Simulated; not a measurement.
## Molecular dynamics, with input and output: CH$_{4}$O$_{2}$Si (part 2 of 2)

CH$_{4}$O$_{2}$Si; RKS PBE0-D4/def2-SVP.

Geometry of the input (Å):
```
O  -0.3733  -1.2705  -2.7615
C  -0.2958  -0.1846  -2.3723
O  -0.2184  0.9031  -1.9846
Si 0.1777  0.1153  1.4245
H  -0.9971  1.0195  1.3660
H  1.4031  0.8542  1.0320
H  -0.0299  -1.0243  0.4924
H  0.3337  -0.4127  2.8033
```

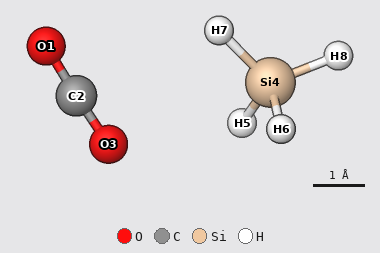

The geometry at step 47 of the log (ball-and-stick view, seen at a tilt; atoms are numbered from 1 in the order of the input).

### Trajectory as extended XYZ, continued
```
8
Properties=species:S:1:pos:R:3:forces:R:3 step=10 time_fs=2.5 energy=-13058.73051 temperature=393.1
O    -0.3803   -1.2624   -2.7807   -0.1739  -1.4080  -0.5578
C    -0.3067   -0.1911   -2.3819    0.2314   1.1612   0.5021
O    -0.2116    0.8878   -1.9699   -0.0541   0.2459   0.0738
Si    0.1759    0.1168    1.4330    0.4185   0.8321   0.1653
H    -1.0159    1.0192    1.2703    0.1297  -0.1831   0.1565
H     1.4230    0.8978    1.0948   -0.2534  -0.1265  -0.0208
H     0.0590   -1.0073    0.4993   -0.0711  -0.4752  -0.2597
H     0.3669   -0.3606    2.8378   -0.2272  -0.0464  -0.0595
8
Properties=species:S:1:pos:R:3:forces:R:3 step=13 time_fs=3.2 energy=-13058.71457 temperature=344.4
O    -0.3831   -1.2605   -2.7861   -0.1979  -1.4492  -0.5932
C    -0.3095   -0.1905   -2.3842    0.2516   0.9389   0.4486
O    -0.2092    0.8829   -1.9664   -0.0501   0.5096   0.1618
Si    0.1746    0.1174    1.4355    0.5361   0.9338   0.2099
H    -1.0231    1.0132    1.2415    0.1825  -0.2369   0.2079
H     1.4260    0.9110    1.1103   -0.3537  -0.1786  -0.0164
H     0.0858   -1.0077    0.5005   -0.0707  -0.4948  -0.2449
H     0.3750   -0.3480    2.8503   -0.2978  -0.0227  -0.1736
8
Properties=species:S:1:pos:R:3:forces:R:3 step=17 time_fs=4.2 energy=-13058.69520 temperature=322.4
O    -0.3877   -1.2583   -2.7928   -0.2112  -1.4051  -0.6077
C    -0.3119   -0.1892   -2.3876    0.2484   0.6036   0.3690
O    -0.2064    0.8776   -1.9616   -0.0332   0.8012   0.2544
Si    0.1723    0.1183    1.4384    0.6535   0.9734   0.1314
H    -1.0341    1.0023    1.2039    0.2540  -0.2913   0.2715
H     1.4303    0.9254    1.1289   -0.4795  -0.2372  -0.0100
H     0.1186   -1.0118    0.4980   -0.0633  -0.4279  -0.1470
H     0.3786   -0.3308    2.8633   -0.3686  -0.0168  -0.2615
8
Properties=species:S:1:pos:R:3:forces:R:3 step=20 time_fs=5.0 energy=-13058.68339 temperature=317.7
O    -0.3907   -1.2573   -2.7989   -0.2028  -1.1824  -0.5423
C    -0.3128   -0.1876   -2.3899    0.2234   0.1828   0.2332
O    -0.2042    0.8744   -1.9582   -0.0163   0.9995   0.3237
Si    0.1704    0.1191    1.4413    0.6986   0.9860   0.0704
H    -1.0422    0.9931    1.1780    0.3015  -0.3243   0.3144
H     1.4304    0.9352    1.1435   -0.5341  -0.2590  -0.0139
H     0.1425   -1.0148    0.4982   -0.0612  -0.3818  -0.0816
H     0.3773   -0.3175    2.8726   -0.4092  -0.0209  -0.3040
8
Properties=species:S:1:pos:R:3:forces:R:3 step=23 time_fs=5.8 energy=-13058.67510 temperature=313.4
O    -0.3934   -1.2573   -2.8058   -0.1848  -0.8096  -0.4141
C    -0.3140   -0.1857   -2.3923    0.1973  -0.3212   0.0567
O    -0.2019    0.8722   -1.9551   -0.0078   1.1311   0.3709
Si    0.1680    0.1205    1.4438    0.6729   0.9655  -0.0261
H    -1.0513    0.9863    1.1548    0.3642  -0.3717   0.3547
H     1.4259    0.9448    1.1585   -0.5393  -0.2550  -0.0313
H     0.1647   -1.0189    0.4973   -0.0625  -0.3016   0.0068
H     0.3734   -0.3033    2.8798   -0.4400  -0.0374  -0.3176
8
Properties=species:S:1:pos:R:3:forces:R:3 step=27 time_fs=6.8 energy=-13058.66715 temperature=301.8
O    -0.3967   -1.2575   -2.8154   -0.1684  -0.3526  -0.2546
C    -0.3159   -0.1835   -2.3964    0.1858  -0.8406  -0.1215
O    -0.1980    0.8698   -1.9521   -0.0121   1.1936   0.3885
Si    0.1651    0.1228    1.4468    0.5616   0.8957  -0.1832
H    -1.0603    0.9803    1.1257    0.4349  -0.4327   0.4033
H     1.4146    0.9551    1.1771   -0.4668  -0.2081  -0.0665
H     0.1914   -1.0255    0.4975   -0.0702  -0.1840   0.1258
H     0.3638   -0.2835    2.8868   -0.4647  -0.0713  -0.2918
8
Properties=species:S:1:pos:R:3:forces:R:3 step=30 time_fs=7.5 energy=-13058.66819 temperature=294.0
O    -0.3991   -1.2573   -2.8229   -0.1608  -0.1004  -0.1615
C    -0.3168   -0.1826   -2.3995    0.1941  -1.0140  -0.1815
O    -0.1944    0.8688   -1.9504   -0.0277   1.1150   0.3548
Si    0.1631    0.1249    1.4487    0.4868   0.7875  -0.3941
H    -1.0622    0.9732    1.1061    0.4186  -0.4317   0.4162
H     1.4032    0.9610    1.1887   -0.3669  -0.1432  -0.0946
H     0.2128   -1.0310    0.4971   -0.0840  -0.0850   0.2221
H     0.3520   -0.2665    2.8855   -0.4602  -0.1281  -0.1613
8
Properties=species:S:1:pos:R:3:forces:R:3 step=33 time_fs=8.2 energy=-13058.67125 temperature=308.1
O    -0.4016   -1.2571   -2.8307   -0.1492   0.1672  -0.0641
C    -0.3174   -0.1815   -2.4031    0.2037  -1.1493  -0.2185
O    -0.1903    0.8682   -1.9485   -0.0484   0.9827   0.2939
Si    0.1616    0.1267    1.4500    0.4133   0.6388  -0.6301
H    -1.0603    0.9640    1.0902    0.3472  -0.3947   0.4064
H     1.3893    0.9654    1.1991   -0.2232  -0.0514  -0.1286
H     0.2331   -1.0365    0.4971   -0.1001   0.0065   0.3074
H     0.3384   -0.2502    2.8800   -0.4433  -0.1998   0.0336
8
Properties=species:S:1:pos:R:3:forces:R:3 step=37 time_fs=9.2 energy=-13058.67202 temperature=309.5
O    -0.4038   -1.2560   -2.8409   -0.1451   0.4054   0.0242
C    -0.3180   -0.1804   -2.4080    0.2468  -1.0939  -0.1753
O    -0.1847    0.8683   -1.9459   -0.0950   0.6887   0.1623
Si    0.1601    0.1291    1.4515    0.2750   0.3954  -0.8905
H    -1.0546    0.9520    1.0721    0.2145  -0.3285   0.3713
H     1.3663    0.9713    1.2107    0.0359   0.1052  -0.1781
H     0.2575   -1.0451    0.5001   -0.1205   0.1156   0.4042
H     0.3157   -0.2273    2.8746   -0.4117  -0.2880   0.2819
8
Properties=species:S:1:pos:R:3:forces:R:3 step=40 time_fs=10.0 energy=-13058.67022 temperature=296.5
O    -0.4060   -1.2550   -2.8487   -0.1454   0.4691   0.0498
C    -0.3183   -0.1807   -2.4119    0.3057  -0.7349  -0.0139
O    -0.1806    0.8693   -1.9439   -0.1531   0.2658  -0.0247
Si    0.1594    0.1311    1.4523    0.2132   0.1757  -1.0052
H    -1.0462    0.9448    1.0607    0.0735  -0.2621   0.3269
H     1.3489    0.9790    1.2198    0.2295   0.2103  -0.2073
H     0.2745   -1.0518    0.5020   -0.1341   0.2070   0.4777
H     0.2959   -0.2129    2.8739   -0.3894  -0.3310   0.3968
8
Properties=species:S:1:pos:R:3:forces:R:3 step=43 time_fs=10.8 energy=-13058.66530 temperature=282.6
O    -0.4083   -1.2530   -2.8561   -0.1476   0.4609   0.0471
C    -0.3182   -0.1809   -2.4154    0.3515  -0.4134   0.1294
O    -0.1768    0.8698   -1.9420   -0.1961  -0.0480  -0.1654
Si    0.1585    0.1326    1.4526    0.2221  -0.0356  -0.9841
H    -1.0364    0.9385    1.0522   -0.0931  -0.1872   0.2673
H     1.3322    0.9899    1.2315    0.3889   0.2870  -0.2345
H     0.2911   -1.0587    0.5054   -0.1464   0.2866   0.5324
H     0.2779   -0.1999    2.8776   -0.3792  -0.3503   0.4077
8
Properties=species:S:1:pos:R:3:forces:R:3 step=47 time_fs=11.8 energy=-13058.66418 temperature=299.1
O    -0.4117   -1.2493   -2.8662   -0.1435   0.5050   0.0800
C    -0.3175   -0.1801   -2.4185    0.3766  -0.2570   0.1758
O    -0.1712    0.8699   -1.9401   -0.2248  -0.2499  -0.2442
Si    0.1567    0.1340    1.4525    0.3851  -0.2671  -0.7279
H    -1.0206    0.9301    1.0466   -0.3817  -0.0463   0.1477
H     1.3146    1.0071    1.2468    0.5094   0.3202  -0.2466
H     0.3117   -1.0668    0.5179   -0.1580   0.3299   0.5341
H     0.2508   -0.1863    2.8887   -0.3630  -0.3348   0.2811
8
Properties=species:S:1:pos:R:3:forces:R:3 step=50 time_fs=12.5 energy=-13058.66651 temperature=291.8
O    -0.4140   -1.2464   -2.8741   -0.1289   0.5783   0.1278
C    -0.3159   -0.1794   -2.4199    0.3615  -0.2940   0.1309
O    -0.1673    0.8691   -1.9385   -0.2239  -0.2875  -0.2468
Si    0.1549    0.1353    1.4521    0.5828  -0.3952  -0.4072
H    -1.0105    0.9222    1.0451   -0.6146   0.0808   0.0412
H     1.3057    1.0194    1.2560    0.5305   0.3052  -0.2370
H     0.3262   -1.0703    0.5319   -0.1633   0.3097   0.4886
H     0.2284   -0.1788    2.9007   -0.3440  -0.2973   0.1026
8
Properties=species:S:1:pos:R:3:forces:R:3 step=53 time_fs=13.2 energy=-13058.66739 temperature=284.2
O    -0.4155   -1.2436   -2.8817   -0.1196   0.5811   0.1468
C    -0.3141   -0.1796   -2.4212    0.3509  -0.2540   0.1172
O    -0.1640    0.8677   -1.9366   -0.2225  -0.3318  -0.2517
Si    0.1530    0.1370    1.4516    0.7958  -0.4779  -0.0564
H    -1.0023    0.9140    1.0447   -0.8475   0.2125  -0.0695
H     1.2984    1.0321    1.2623    0.5192   0.2694  -0.2178
H     0.3387   -1.0720    0.5486   -0.1615   0.2539   0.4140
H     0.2052   -0.1725    2.9126   -0.3150  -0.2534  -0.0827
8
Properties=species:S:1:pos:R:3:forces:R:3 step=57 time_fs=14.2 energy=-13058.67067 temperature=275.2
O    -0.4181   -1.2399   -2.8920   -0.1058   0.6106   0.1751
C    -0.3120   -0.1795   -2.4236    0.3431  -0.1872   0.1238
O    -0.1593    0.8658   -1.9331   -0.2279  -0.4300  -0.2864
Si    0.1502    0.1393    1.4511    0.9444  -0.4543   0.3378
H    -1.0018    0.9068    1.0419   -0.9721   0.2702  -0.1549
H     1.2910    1.0505    1.2693    0.4478   0.1852  -0.1869
H     0.3541   -1.0762    0.5728   -0.1573   0.1946   0.3190
H     0.1755   -0.1660    2.9286   -0.2722  -0.1891  -0.3276
8
Properties=species:S:1:pos:R:3:forces:R:3 step=60 time_fs=15.0 energy=-13058.68066 temperature=295.7
O    -0.4200   -1.2366   -2.8997   -0.1042   0.5543   0.1643
C    -0.3104   -0.1800   -2.4252    0.3509  -0.0323   0.1715
O    -0.1554    0.8642   -1.9306   -0.2369  -0.5300  -0.3232
Si    0.1486    0.1407    1.4507    0.9611  -0.2687   0.5306
H    -1.0081    0.9050    1.0392   -0.9201   0.2240  -0.1700
H     1.2893    1.0655    1.2715    0.3316   0.0762  -0.1544
H     0.3637   -1.0787    0.5923   -0.1485   0.1265   0.2288
H     0.1543   -0.1622    2.9365   -0.2339  -0.1500  -0.4475
8
Properties=species:S:1:pos:R:3:forces:R:3 step=63 time_fs=15.8 energy=-13058.69367 temperature=317.8
O    -0.4220   -1.2325   -2.9076   -0.1044   0.4588   0.1396
C    -0.3084   -0.1803   -2.4266    0.3513   0.1179   0.2080
O    -0.1513    0.8624   -1.9282   -0.2366  -0.5862  -0.3352
Si    0.1473    0.1421    1.4505    0.8734  -0.0378   0.6597
H    -1.0184    0.9062    1.0384   -0.7866   0.1317  -0.1655
H     1.2883    1.0789    1.2745    0.2261  -0.0229  -0.1242
H     0.3720   -1.0815    0.6130   -0.1380   0.0566   0.1326
H     0.1294   -0.1599    2.9411   -0.1852  -0.1181  -0.5151
8
Properties=species:S:1:pos:R:3:forces:R:3 step=67 time_fs=16.8 energy=-13058.71135 temperature=301.2
O    -0.4250   -1.2260   -2.9182   -0.1033   0.2855   0.0912
C    -0.3051   -0.1808   -2.4279    0.3389   0.3403   0.2528
O    -0.1464    0.8604   -1.9256   -0.2245  -0.6369  -0.3317
Si    0.1456    0.1440    1.4510    0.6578   0.3208   0.7056
H    -1.0385    0.9100    1.0394   -0.5082  -0.0460  -0.1315
H     1.2879    1.0970    1.2754    0.0709  -0.1664  -0.0746
H     0.3809   -1.0862    0.6396   -0.1245  -0.0159   0.0173
H     0.0929   -0.1602    2.9417   -0.1070  -0.0814  -0.5291
8
Properties=species:S:1:pos:R:3:forces:R:3 step=70 time_fs=17.5 energy=-13058.71936 temperature=329.5
O    -0.4273   -1.2216   -2.9254   -0.0901   0.2371   0.0912
C    -0.3022   -0.1806   -2.4283    0.2961   0.3158   0.1972
O    -0.1431    0.8587   -1.9240   -0.1944  -0.5654  -0.2761
Si    0.1447    0.1460    1.4516    0.5113   0.5566   0.6542
H    -1.0559    0.9120    1.0409   -0.2892  -0.1770  -0.1065
H     1.2886    1.1134    1.2758   -0.0679  -0.2972  -0.0383
H     0.3864   -1.0936    0.6595   -0.1169  -0.0104  -0.0367
H     0.0660   -0.1610    2.9383   -0.0488  -0.0596  -0.4850
8
Properties=species:S:1:pos:R:3:forces:R:3 step=73 time_fs=18.2 energy=-13058.71968 temperature=319.2
O    -0.4299   -1.2179   -2.9328   -0.0628   0.2862   0.1387
C    -0.2989   -0.1804   -2.4283    0.2347   0.1768   0.0845
O    -0.1393    0.8567   -1.9224   -0.1597  -0.4765  -0.2111
Si    0.1439    0.1482    1.4521    0.3633   0.6986   0.5842
H    -1.0736    0.9124    1.0417   -0.0807  -0.2949  -0.0852
H     1.2884    1.1294    1.2767   -0.1861  -0.4139  -0.0070
H     0.3918   -1.1044    0.6777   -0.1173   0.0572  -0.0519
H     0.0390   -0.1626    2.9352    0.0087  -0.0335  -0.4521
8
Properties=species:S:1:pos:R:3:forces:R:3 step=77 time_fs=19.2 energy=-13058.70953 temperature=322.1
O    -0.4335   -1.2131   -2.9431   -0.0092   0.4415   0.2493
C    -0.2940   -0.1797   -2.4281    0.1309  -0.1020  -0.1162
O    -0.1344    0.8544   -1.9197   -0.1087  -0.3542  -0.1215
Si    0.1428    0.1509    1.4525    0.1615   0.8399   0.5003
H    -1.0977    0.9121    1.0430    0.1852  -0.4313  -0.0609
H     1.2892    1.1474    1.2762   -0.3278  -0.5494   0.0362
H     0.3975   -1.1182    0.7008   -0.1173   0.1442  -0.0769
H     0.0031   -0.1693    2.9294    0.0855   0.0114  -0.4103
8
Properties=species:S:1:pos:R:3:forces:R:3 step=80 time_fs=20.0 energy=-13058.69857 temperature=315.8
O    -0.4360   -1.2090   -2.9506    0.0295   0.5070   0.3045
C    -0.2899   -0.1792   -2.4284    0.0555  -0.2288  -0.2193
O    -0.1310    0.8527   -1.9172   -0.0715  -0.2938  -0.0735
Si    0.1419    0.1532    1.4524    0.0643   0.8542   0.3823
H    -1.1130    0.9094    1.0457    0.3212  -0.4864  -0.0687
H     1.2905    1.1573    1.2738   -0.4126  -0.6255   0.0675
H     0.4012   -1.1302    0.7168   -0.1249   0.2404  -0.0786
H    -0.0236   -0.1740    2.9202    0.1386   0.0328  -0.3141
```

### Results in brief

| quantity | value |
| --- | --- |
| outcome | finished |
| mean temperature over the second half | 303 K |
| trajectory | 80 steps, 20 fs |
| ensemble | nvt_langevin |
| temperature in the input | 500 K |
| time step | 0.25 fs |
| potential energy (last step) | −13058.6986 eV |
| mean-field energy (last step) | −13058.6132 eV |
| dispersion energy (last step) | −0.0854 eV |
| SCF solution under orbital rotations (last step) | stable |
| largest force (length of the vector) (last step) | 0.938 eV/Å |
| dipole moment (last step) | 0.27 D |
| wall time | 46 s (CPU time 2.8 min) |
| peak memory | 0.48 GiB |

So short a trajectory is not equilibrated. The logged temperature at the start can lie below the typed one, since it is counted over all degrees of freedom. The mean temperature stays far from the 500 K of the thermostat over the second half: the run isn't equilibrated.

Hardware: 4 threads of Arm Neoverse V2. The host was shared, and the program was a development build.
